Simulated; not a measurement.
# 63SiO₂–37Rb₂O (mol %) glass: pair distribution functions

A 63SiO₂–37Rb₂O (mol %) glass at 3.48 g/cm³. 105 atoms were held at 5000 K as a melt, then quenched to 300 K at 30 K/ps, with the pair potential of Pedone and co-workers (2006); then Rb took the place of K. After that the atoms were relaxed with PBE in the fixed cell. At this density PBE finds a pressure of 3.1 GPa: the cell would rather grow. g(r) compares the number of pairs at each distance with that of a uniform spread of atoms, here smoothed by 0.05 Å.

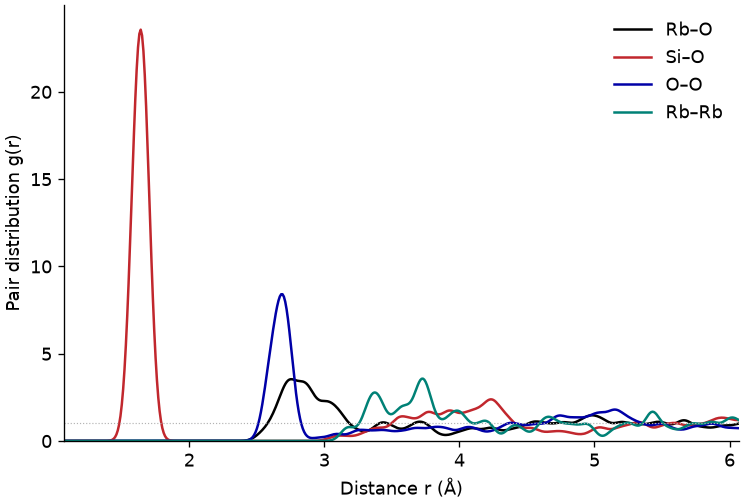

g(r) of Rb–O peaks at 2.8 Å. Counted to 3.9 Å, a Rb atom has 7.9 O neighbours on average, and 0.1 Å less or more makes that 7.7 or 8.2. The Si–O bonds average 1.64 Å, with a spread of 0.04 Å, and no Si–O pair lies between 1.72 and 3.04 Å, so neighbours can be counted without a choice of cutoff: every Si atom has four. The curves end at 6.1 Å, half the width of the periodic box.

Values given without a source come from calculations.

The run (relaxation of atoms, PBE, Rb26Si22O57, 105 atoms, k-mesh 1×1×1, cutoff 420 eV) took 6.7 min on 8 threads of Arm Neoverse V1, shared host.
